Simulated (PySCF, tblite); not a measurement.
# C₄H₉NO₂Si₂: geometry, infrared bands and NMR shifts

Aim: predict the infrared bands and NMR shifts of C₄H₉NO₂Si₂ (`C[SiH2]c1nocc1O[SiH3]`).

Programs: tblite 0.8.0 and PySCF 2.14.0, with density-fitted response routines of our own. Each step states its level of theory. These are calculated values for one molecule in the gas phase, unless marked as measured. Atoms are numbered from 0 throughout.

### 1 The molecule as given

18 atoms, charge 0, multiplicity 1; geometry from: force field or distance geometry start.

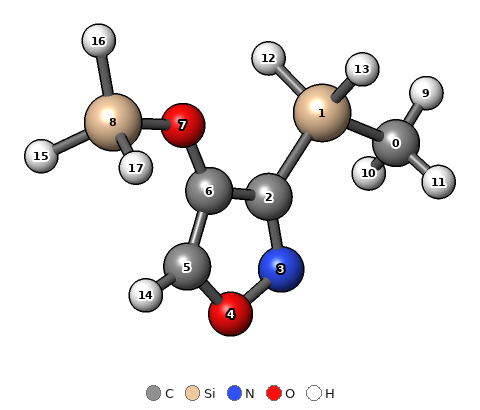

As it starts; carbon grey, silicon light orange, nitrogen blue, oxygen red, hydrogen white, atoms numbered.

### 2 Geometry optimisation with GFN2-xTB

The job: settings as JSON, then the geometry in Å.

```
{"job": {"kind": "relax", "xc": "GFN2-xTB", "basis": "xTB"}, "charge": 0, "multiplicity": 1}
C      3.470500    -0.260900     0.310000
Si     1.834500     0.535300    -0.118000
C      0.385100    -0.591200     0.220600
N      0.506400    -1.820100     0.694900
O     -0.785100    -2.323200     0.808500
C     -1.668000    -1.377900     0.372700
C     -0.975100    -0.247100    -0.012700
O     -1.433100     0.927100    -0.488600
Si    -3.036700     1.268000    -0.740300
H      4.288400     0.423500     0.112100
H      3.621400    -1.167600    -0.280000
H      3.503000    -0.535400     1.371100
H      1.861800     0.937400    -1.530400
H      1.712700     1.787900     0.674300
H     -2.703600    -1.664700     0.417100
H     -3.627000     0.304400    -1.692700
H     -3.178100     2.650000    -1.276900
H     -3.785900     1.160800     0.539900
```

The run is started by

```console
OMP_NUM_THREADS=1 python probes_run.py task.json out
```

This one command runs all jobs of the session in turn.

The log of the run:

```text
step      E/eV     max force
  0    -752.96064    1.905
  1    -753.04545    0.747
  2    -753.07450    0.470
  3    -753.09439    0.458
  4    -753.11245    0.371
  5    -753.12453    0.340
  6    -753.13950    0.345
  7    -753.15056    0.249
  8    -753.15669    0.178
  9    -753.15987    0.171
 10    -753.16232    0.135
 11    -753.16519    0.154
 12    -753.16787    0.133
 13    -753.16976    0.086
 14    -753.17104    0.087
 15    -753.17222    0.108
 16    -753.17362    0.128
 17    -753.17516    0.106
 18    -753.17638    0.086
 19    -753.17715    0.065
 20    -753.17776    0.068
 21    -753.17852    0.080
 22    -753.17957    0.105
 23    -753.18077    0.101
 24    -753.18194    0.090
 25    -753.18306    0.092
 26    -753.18426    0.092
 27    -753.18540    0.089
 28    -753.18618    0.058
 29    -753.18663    0.056
 30    -753.18694    0.057
 31    -753.18721    0.046
 32    -753.18742    0.044
 33    -753.18755    0.027
 34    -753.18763    0.027
 35    -753.18772    0.029
 36    -753.18779    0.022
 37    -753.18784    0.017
 38    -753.18787    0.015
 39    -753.18789    0.012
 40    -753.18791    0.017
 41    -753.18794    0.016
 42    -753.18797    0.015
 43    -753.18799    0.017
 44    -753.18803    0.016
 45    -753.18807    0.018
 46    -753.18813    0.020
 47    -753.18819    0.016
 48    -753.18823    0.012
 49    -753.18825    0.012
 50    -753.18827    0.012
 51    -753.18831    0.019
 52    -753.18836    0.023
 53    -753.18843    0.024
 54    -753.18848    0.018
 55    -753.18851    0.011
 56    -753.18853    0.009
```

The steps of the relaxation: (not every step is listed)

```
step  energy from step 0 (eV)  largest force (eV/Å)
   0                   0.0000                1.9047
   1                  -0.0848                0.7468
   2                  -0.1139                0.4696
   3                  -0.1337                0.4578
   4                  -0.1518                0.3707
   5                  -0.1639                0.3401
   6                  -0.1789                0.3454
   7                  -0.1899                0.2493
   8                  -0.1961                0.1779
  12                  -0.2072                0.1325
  16                  -0.2130                0.1280
  20                  -0.2171                0.0681
  24                  -0.2213                0.0896
  28                  -0.2255                0.0580
  32                  -0.2268                0.0437
  36                  -0.2271                0.0216
  40                  -0.2273                0.0166
  44                  -0.2274                0.0161
  48                  -0.2276                0.0118
  51                  -0.2277                0.0193
  52                  -0.2277                0.0234
  53                  -0.2278                0.0236
  54                  -0.2278                0.0185
  55                  -0.2279                0.0108
  56                  -0.2279                0.0092
```

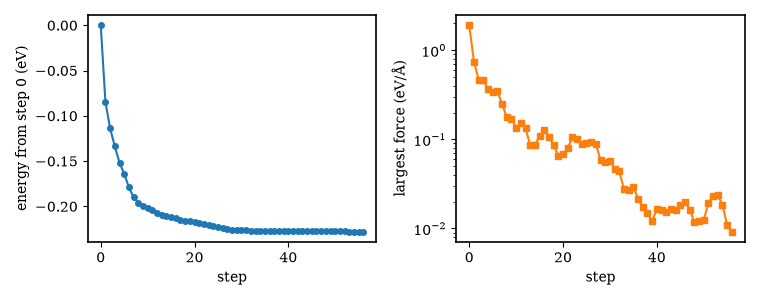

Energy and largest force along the relaxation.

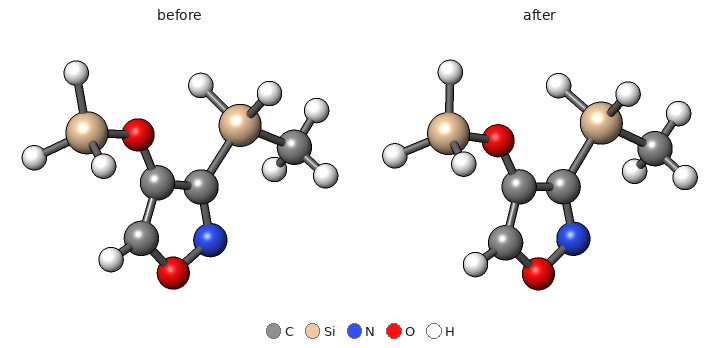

Before and after, at one scale.

Distances of close pairs at the start and the end, largest changes first:

| bond | before (Å) | after (Å) | change (Å) |
| --- | --- | --- | --- |
| Si8–H16 | 1.489 | 1.452 | -0.038 |
| N3–O4 | 1.391 | 1.355 | -0.036 |
| O7–Si8 | 1.659 | 1.631 | -0.028 |
| Si8–H17 | 1.487 | 1.464 | -0.023 |
| O4–C5 | 1.365 | 1.342 | -0.023 |
| C0–Si1 | 1.869 | 1.891 | +0.022 |
| C2–N3 | 1.323 | 1.305 | -0.018 |
| Si1–H13 | 1.487 | 1.470 | -0.018 |

The end geometry stands in the next job.

### 3 Infrared spectrum with GFN2-xTB

The job: settings as JSON, then the geometry in Å.

```
{"job": {"kind": "ir", "xc": "GFN2-xTB", "basis": "xTB"}, "charge": 0, "multiplicity": 1}
C      3.423894    -0.256250     0.306688
Si     1.810451     0.620752    -0.145004
C      0.390487    -0.560609     0.208631
N      0.541973    -1.767064     0.682556
O     -0.681086    -2.335390     0.814591
C     -1.614482    -1.459059     0.411968
C     -0.999266    -0.306683     0.012902
O     -1.508174     0.833975    -0.461628
Si    -3.050427     1.282389    -0.742725
H      4.284499     0.379981     0.125104
H      3.548456    -1.165017    -0.274214
H      3.431237    -0.540740     1.354472
H      1.748880     0.970596    -1.570856
H      1.592440     1.828301     0.663603
H     -2.639763    -1.763864     0.456713
H     -3.669994     0.385658    -1.720032
H     -2.791244     2.621833    -1.238849
H     -3.826643     1.237507     0.497757
```

The log of the run:

```text
mode    cm-1     km/mol
  1      16.7      0.43
  2      51.9      0.05
  3      68.0      0.97
  4      97.4      0.00
  5     116.7      0.81
  6     126.9      0.10
  7     167.3      2.15
  8     171.2      1.93
  9     338.8     10.89
 10     403.4     23.80
 11     449.3      8.44
 12     456.2     51.22
 13     568.1     38.30
 14     570.6     10.38
 15     595.8      8.04
 16     601.8     59.02
 17     675.1    268.65
 18     677.5     16.97
 19     680.9     28.73
 20     739.1    131.52
 21     751.8     78.14
 22     765.6     63.01
 23     785.1    221.41
 24     798.2    262.41
 25     825.8     93.29
 26     826.0    331.91
 27     842.4    171.15
 28     872.3     54.66
 29     923.4    130.99
 30     991.3     58.47
 31    1089.2      1.11
 32    1156.3     79.60
 33    1220.4    230.65
 34    1344.7      3.79
 35    1368.2     16.11
 36    1473.6      1.63
 37    1474.3      0.24
 38    1483.6    177.64
 39    1601.6    109.72
 40    2208.7    377.46
 41    2220.7    145.73
 42    2241.1    433.83
 43    2268.4    171.94
 44    2369.4    227.74
 45    3045.4     21.83
 46    3047.7      1.80
 47    3049.0     36.44
 48    3180.6      8.59
```

Which atoms move in the most intense modes:

| cm⁻¹ | km/mol | atoms |
| --- | --- | --- |
| 675 | 268.6 | H12 37 %, H13 37 % |
| 785 | 221.4 | H13 27 %, H12 26 %, Si1 24 %, C0 16 % |
| 798 | 262.4 | H15 33 %, H17 33 %, H16 26 % |
| 826 | 331.9 | H17 39 %, H15 39 % |
| 1220 | 230.7 | C5 41 %, O4 25 %, H14 14 %, O7 10 % |
| 2209 | 377.5 | H13 52 %, H12 44 % |
| 2241 | 433.8 | H17 48 %, H15 47 % |
| 2369 | 227.7 | H16 97 % |

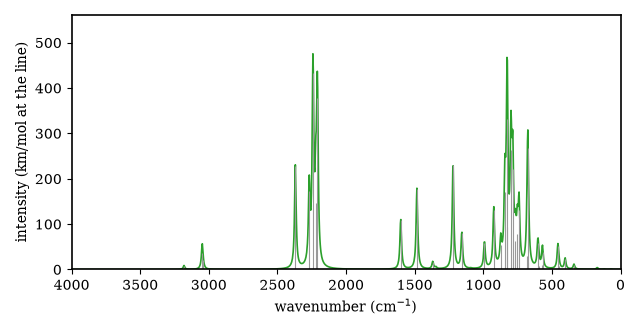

The infrared spectrum from these modes, unscaled. Lines are broadened to a width of 14 cm⁻¹ (Lorentzian).

### 4 NMR shieldings: PBE0/pcSseg-1

Settings changed since step 3:

```diff
@@ -1,2 +1,2 @@
-{"job": {"kind": "ir", "xc": "GFN2-xTB", "basis": "xTB"}, "charge": 0, "multiplicity": 1}
+{"job": {"kind": "nmr", "xc": "PBE0", "basis": "pcSseg-1"}, "charge": 0, "multiplicity": 1}
 C      3.423894    -0.256250     0.306688
```

Level: GIAO PBE0/pcSseg-1 NMR shielding, non-relativistic, gas phase.

The log of the run:

```text
coarse grid: 16408 points
cycle   1  E = -941.1131942224  dE =  1.427e+00  |g| = 7.070e-01  |ddm| = 4.041e+00
cycle   2  E = -941.0232237780  dE =  8.997e-02  |g| = 9.935e-01  |ddm| = 1.371e+00
cycle   3  E = -941.2031796289  dE = -1.800e-01  |g| = 1.278e-01  |ddm| = 9.193e-01
cycle   4  E = -941.2058678900  dE = -2.688e-03  |g| = 4.869e-02  |ddm| = 1.320e-01
cycle   5  E = -941.2063940869  dE = -5.262e-04  |g| = 1.402e-02  |ddm| = 4.624e-02
cycle   6  E = -941.2064211060  dE = -2.702e-05  |g| = 8.794e-03  |ddm| = 1.639e-02
cycle   7  E = -941.2064369129  dE = -1.581e-05  |g| = 1.255e-03  |ddm| = 6.726e-03
cycle   8  E = -941.2064372053  dE = -2.924e-07  |g| = 4.118e-04  |ddm| = 1.237e-03
final grid: 150440 points
cycle   9  E = -941.2770965006  dE = -1.737e-05  |g| = 1.295e-02  |ddm| = 2.995e-02
cycle  10  E = -941.2770448018  dE =  5.170e-05  |g| = 2.142e-02  |ddm| = 2.129e-02
cycle  11  E = -941.2771259010  dE = -8.110e-05  |g| = 2.123e-03  |ddm| = 1.392e-02
cycle  12  E = -941.2771268296  dE = -9.285e-07  |g| = 4.837e-04  |ddm| = 1.792e-03
cycle  13  E = -941.2771268748  dE = -4.524e-08  |g| = 1.675e-04  |ddm| = 5.735e-04
cycle  14  E = -941.2771268808  dE = -6.049e-09  |g| = 4.253e-05  |ddm| = 1.610e-04
cycle  15  E = -941.2771268811  dE = -2.847e-10  |g| = 2.459e-05  |ddm| = 4.895e-05
converged SCF energy = -941.2771268811

GIAO shielding tensors (ppm)
atom      isotropic    diamagn.    paramagn.     s11        s22        s33       span
  0 C      196.553     251.929     -55.375    192.410    196.853    200.397      7.986
  1 Si     407.534     881.817    -474.283    382.402    393.056    447.144     64.742
  2 C       31.474     256.102    -224.627    -53.205     14.618    133.010    186.215
  3 N     -166.570     321.675    -488.245   -420.210   -146.708     67.209    487.419
  4 O      -64.492     398.902    -463.394   -229.857   -120.295    156.675    386.531
  5 C       41.758     257.441    -215.682    -34.115     34.948    124.442    158.557
  6 C       32.984     252.415    -219.432    -27.422     40.092     86.281    113.703
  7 O      285.980     400.633    -114.653    206.764    274.802    376.374    169.610
  8 Si     384.393     880.537    -496.144    343.051    346.287    463.841    120.789
  9 H       31.455      27.169       4.286     26.445     28.319     39.602     13.158
 10 H       30.962      29.952       1.010     26.230     28.475     38.181     11.951
 11 H       30.961      30.042       0.919     26.226     28.483     38.174     11.949
 12 H       26.879      30.323      -3.444     22.877     26.332     31.428      8.551
 13 H       26.879      30.363      -3.484     22.877     26.332     31.428      8.550
 14 H       23.383      31.694      -8.311     21.767     22.199     26.184      4.417
 15 H       26.596      29.113      -2.517     23.678     24.683     31.426      7.748
 16 H       26.592      29.454      -2.862     22.392     25.615     31.770      9.378
 17 H       26.595      29.158      -2.563     23.677     24.683     31.424      7.747
```

Run time: 77 s. Hardware: 1 thread of Arm Neoverse N1, shared host; peak memory 0.95 GiB.

Shifts follow as δ = σ(reference) − σ, with reference shieldings (ppm) from runs at the same level and on the same kind of geometry: 1H TMS 31.72, 13C TMS 186.9, 29Si TMS 349.2, 15N NH3 267.7, 17O H2O 336.1. The references are single molecules in the gas phase, so shifts against H2O, NH3, PH3, H3PO4 or CFCl3 are not on the usual liquid scales and can be off by tens of ppm. Atoms listed in one row are averaged.

```csv
atoms,environment,σ (ppm),δ (ppm),δ scaled to CDCl3
C2,substituted aromatic carbon next to a ring nitrogen,31.5,155.5,149.8
C6,aromatic carbon bearing oxygen,33.0,153.9,148.3
C5,aromatic CH next to the ring oxygen,41.8,145.2,139.8
C0,methyl carbon bonded to Si,196.6,-9.6,-11.3
H14,hydrogen on an aromatic CH next to the ring oxygen,23.38,8.33,7.96
"H15, H16, H17",hydrogen on a silicon bonded to O,26.59,5.12,–
"H12, H13",hydrogen on a silicon bonded to 2 C,26.88,4.84,–
"H9, H10, H11",hydrogen on a methyl carbon bonded to Si,31.13,0.59,0.66
Si8,"silicon bonded to O, 3 H",384.4,-35.2,–
Si1,"silicon bonded to 2 C, 2 H",407.5,-58.4,–
N3,pyridine-type nitrogen of an azole,-166.6,434.3,–
O4,aromatic ring oxygen,-64.5,400.6,–
O7,"oxygen bonded to C, Si",286.0,50.1,–
```

The scaled column applies a straight-line fit of computed shieldings to shifts measured in CDCl3 (root-mean-square error 0.16 ppm for H, 1.9 ppm for C).

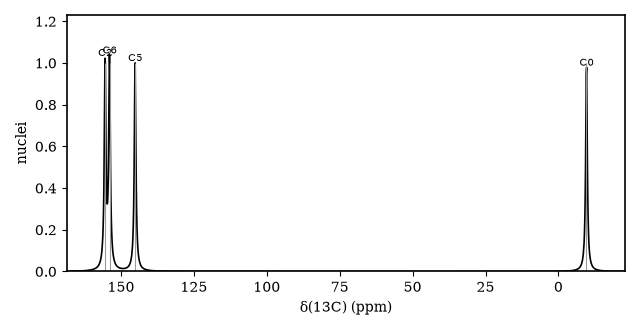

13C lines at the computed shifts, without couplings. Lines are broadened to a width of 0.66 ppm (Lorentzian).

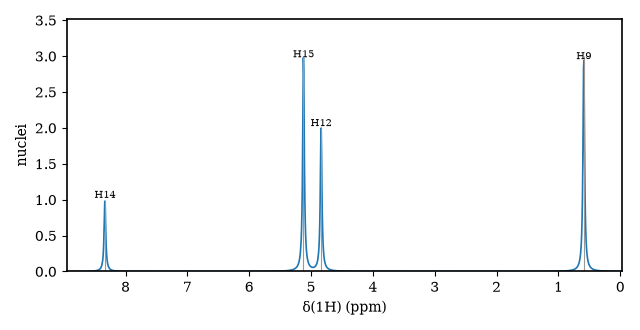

1H lines at the computed shifts, without couplings. Lines are broadened to a width of 0.03 ppm (Lorentzian).

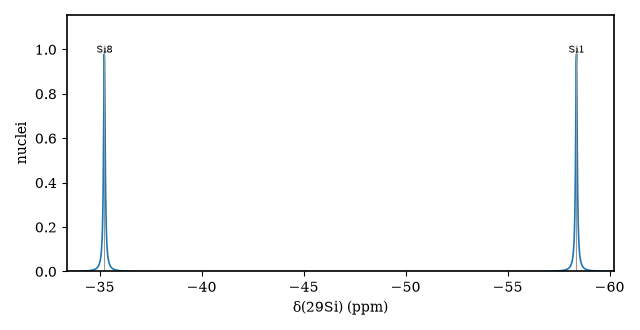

29Si lines at the computed shifts, without couplings. Lines are broadened to a width of 0.09 ppm (Lorentzian).

Charges from the same density, by scheme (e):

```csv
atoms,Mulliken,IAO,Hirshfeld,ESP fit
C0,-0.62,-0.71,-0.21,-0.70
Si1,0.70,0.78,0.35,0.59
C2,-0.15,-0.21,-0.07,0.23
N3,-0.12,-0.12,-0.11,-0.37
O4,-0.28,-0.14,-0.03,-0.06
C5,0.19,-0.05,-0.01,-0.02
C6,0.11,0.13,0.04,0.05
O7,-0.61,-0.58,-0.19,-0.43
Si8,0.68,0.88,0.40,0.63
```

ESP fit charges:

C0 -0.70; Si1 0.59; C2 0.23; N3 -0.37; O4 -0.06; C5 -0.02; C6 0.05; O7 -0.43; Si8 0.63; H9 0.19; H10 0.17; H11 0.17; H12 -0.14; H13 -0.14; H14 0.16; H15 -0.12; H16 -0.10; H17 -0.12

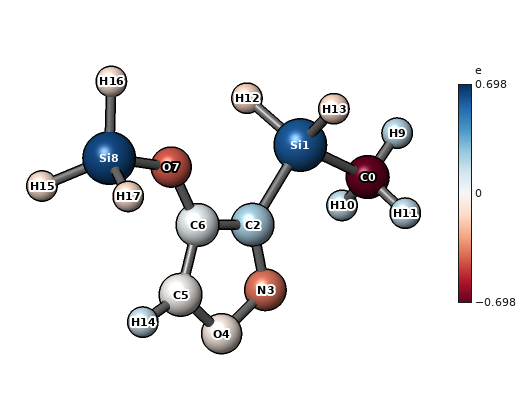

ESP fit charges, as colours on the atoms.

Mayer bond orders: C0–Si1 0.98, Si1–C2 0.82, C2–N3 1.59, N3–O4 1.01, O4–C5 1.06, C5–C6 1.55, C6–O7 0.96, O7–Si8 0.91, C6–C2 1.18.

Ring of atoms C2, N3, O4, C5, C6: NICS(0) -12.3, NICS(1) -10.9, NICS(1)zz -25.9 ppm (means of both faces).

### 5 Results

```
                                                              quantity                          value
                             strongest single infrared mode (GFN2-xTB)          2241 cm⁻¹, 434 km/mol
                                          zero-point energy (GFN2-xTB)                  74.0 kcal/mol
                                13C shifts against TMS (PBE0/pcSseg-1)  155.5, 153.9, 145.2, -9.6 ppm
1H shifts against TMS (PBE0/pcSseg-1, means over atoms taken as alike)     8.33, 5.12, 4.84, 0.59 ppm
                               29Si shifts against TMS (PBE0/pcSseg-1)               -35.2, -58.4 ppm
                                15N shifts against NH3 (PBE0/pcSseg-1)                      434.3 ppm
                                17O shifts against H2O (PBE0/pcSseg-1)                400.6, 50.1 ppm
```

**Reading.** Relaxing lowered the energy by 0.228 eV in 56 steps; the close pair that moved most is Si8–H16, from 1.489 to 1.452 Å. All 48 modes are real, so the xTB geometry is a minimum. The strongest single mode, at 2241 cm⁻¹, moves mainly H17 and H15. GFN2-xTB is a fitted tight-binding method: band positions and strengths are rough. Its intensities can rank the bands wrongly. At PBE0/pcSseg-1: The widest tensor belongs to N3: span 487 ppm, with a paramagnetic part of -488 ppm. NICS(1)zz of -26 ppm above the planar ring from C2 marks a diatropic (aromatic) ring current.
